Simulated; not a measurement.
## Electronic structure of CH5B (SMILES BC) in real space

The calculation's input:

```
crystal:
  periodic: [false, false, false]
  atoms:
    - {symbol: B, position_ang: [-0.244307, -0.850159, 0.043203]}
    - {symbol: C, position_ang: [0.145983, 0.647658, 0.009475]}
    - {symbol: H, position_ang: [0.303606, -1.612897, 0.788144]}
    - {symbol: H, position_ang: [-1.055040, -1.292671, -0.720888]}
    - {symbol: H, position_ang: [0.563848, 1.040392, 0.938142]}
    - {symbol: H, position_ang: [0.969499, 0.679929, -0.726687]}
    - {symbol: H, position_ang: [-0.622389, 1.319647, -0.376987]}
basis:
  gaussian: {orbitals: def2-TZVPP}
hamiltonian: {xc: pbe0, dispersion: d4}
output: {orbitals: {seedname: orbitals}}
```

Run with:

```sh
dft run in.yaml --threads 2 --pin off --events-out ev --progress --plain --max-ram 32768MiB --backend cpu
```

Geometry: PBE0-D4/def2-TZVP.

Method: RKS PBE0-D4/def2-TZVPP.

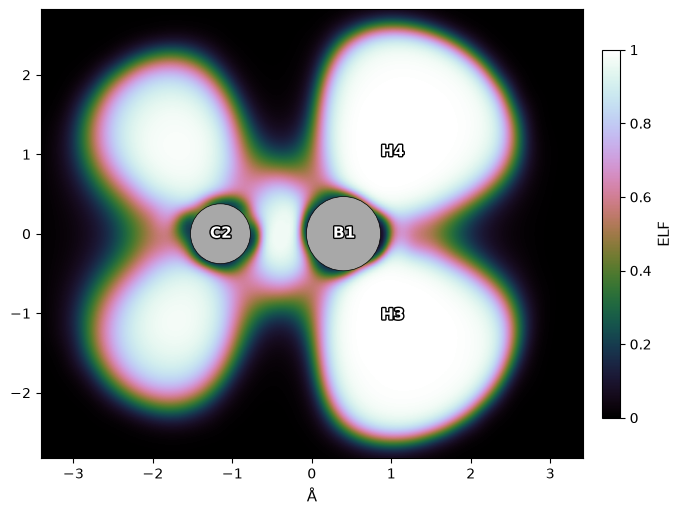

Figure 1. ELF on the plane of atoms C2, B1 and H3. Grey discs cover the atomic cores.

### Interpret the plot.

Atoms in the plane: B, C and H. C–B (1.55 Å): the ELF peaks at about 0.95 between the atoms, as expected for localised, covalent bonding. B–H (1.20 Å): the ELF climbs to about 1 towards the hydrogen, as it does in any bond to H: a covalent bond by its length.

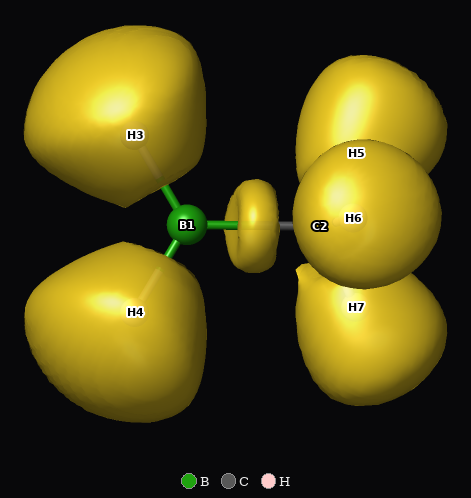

Figure 2. Isosurface of the ELF at 0.8 (yellow), seen across its widest extent. Core shells and regions of very low density are left out.

### Describe the localisation domains.

The surface consists of one region between bonded B–C atoms (shared pairs) and five regions around hydrogen nuclei. Along the contacts the grid gives the following. C–H (1.09 Å): the ELF climbs to about 1 towards the hydrogen (a covalent bond by its length).

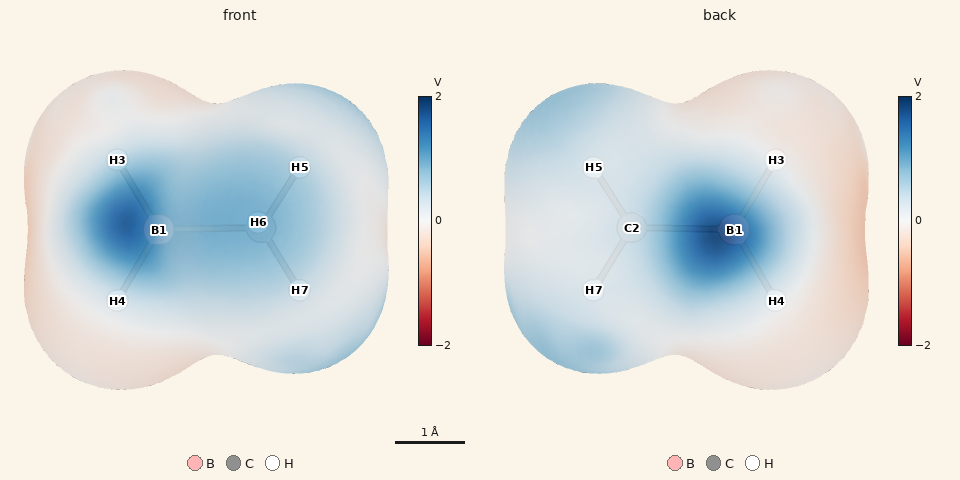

Figure 3. The electrostatic potential painted on the density surface at 0.002 e/bohr³, seen from the front and from behind; the colour scale runs from red (negative) to blue (positive).

### Which sites attract a positive test charge, and which a negative one?

A positive charge is drawn to the negative regions and a negative charge to the positive ones. The most negative region (about −0.5 V) lies over H3, the most positive (about +1.7 V) over B1.

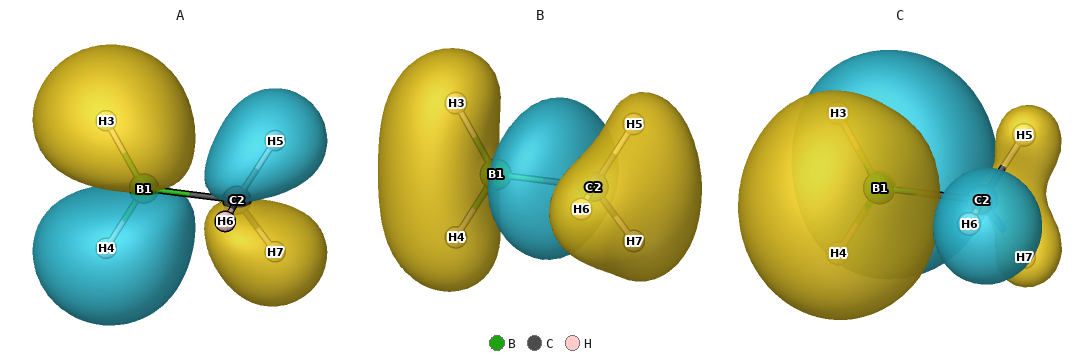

Figure 4. Three frontier orbitals at ±0.08 Å⁻³ᐟ² (yellow and cyan are the two phases), in no order.

### Which picture is the HOMO−1, the HOMO and the LUMO?

B is the HOMO−1 (−9.46 eV). By Hirshfeld shares it lies mainly on C2 (about 40 %), B1 (about 30 %), H3 (about 10 %) and H4 (about 10 %). A is the HOMO (−8.99 eV). It lies mainly on B1 (about 35 %), H3 (about 20 %), H4 (about 20 %) and C2 (about 10 %). C is the LUMO (−1.22 eV). It lies mainly on B1 (about 65 %), C2 (about 10 %), H3 (about 10 %) and H4 (about 10 %).

### What is the HOMO–LUMO gap?

7.77 eV between the orbital energies.

Run time: the PBE0-D4/def2-TZVPP single point behind this (7 atoms in its input) needed 1.3 s of wall time on 2 threads (processor not recorded). The program was a development build.
